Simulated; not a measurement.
System: AlNO4 (built on the sites of a database entry of AlAsO4), space group I-4.

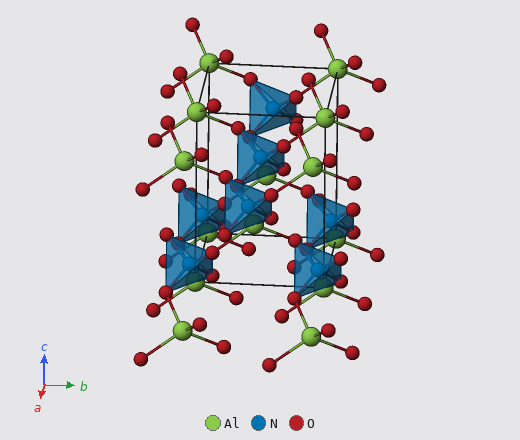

The structure (aluminium green, nitrogen blue, oxygen red). 2×1×1 conventional cells are drawn. Some periodic images of atoms are drawn too.

```cif
data_structure
_symmetry_space_group_name_H-M 'P 1'
_symmetry_Int_Tables_number 1
_cell_length_a 4.5187
_cell_length_b 4.5187
_cell_length_c 4.5187
_cell_angle_alpha 120.192
_cell_angle_beta 120.192
_cell_angle_gamma 89.668
_cell_volume 65.05
loop_
_atom_site_label
_atom_site_type_symbol
_atom_site_fract_x
_atom_site_fract_y
_atom_site_fract_z
_atom_site_occupancy
Al1 Al 0.00000 0.00000 0.00000 1
N2 N 0.25000 0.75000 0.50000 1
O3 O 0.29302 0.43839 0.46893 1
O4 O 0.56161 0.03054 0.85463 1
O5 O 0.96946 0.82409 0.53107 1
O6 O 0.17591 0.70698 0.14537 1
```

Method: DFT r2SCAN, scalar-relativistic, plane waves, PAW. Run with cutoff 500 eV, 8×8×8 k-mesh, fixed occupations. The starting cell was built on a prototype and not taken from a measurement, so the phase need not exist.

**Question.** Predict the Born charge (rows field, columns displacement).

Neutrality makes the Born charges add up to zero. The most electronegative element, O, alone carries negative charge. Symmetry leaves 3 kinds of site among the 6 atoms, and equivalent atoms share their principal values. Mean Born charge (rows field, columns displacement): Al1 2.87, N2 2.35, O3 -1.30 e.

Born charge (rows field, columns displacement) (e), principal values of the symmetric part by kind of site:

```csv
atom,atoms with these values,low,middle,high,mean
Al1,1,2.85,2.85,2.90,2.87
N2,1,2.29,2.38,2.38,2.35
O3,4,-2.10,-0.98,-0.84,-1.30
```

In full for O3:

```
-1.62  0.13 -0.60
 0.19 -0.99  0.12
-0.58  0.04 -1.30
```

Cost of the run (DFPT phonons, r2SCAN, AlNO4, 6 atoms, k-mesh 8×8×8, cutoff 500 eV): 4.3 min of wall time on 8 threads of Arm Neoverse V1, shared host.

[Logs are printed without paths, hosts, clocks, repeated set-up lines and the standing remarks that a program may print on its own settings, such as how far it seeks lower states.]

[Hosts, paths, dates, database ids (printed as entryN), source tags and the programs' standing remarks are cut or masked in the printed files.]
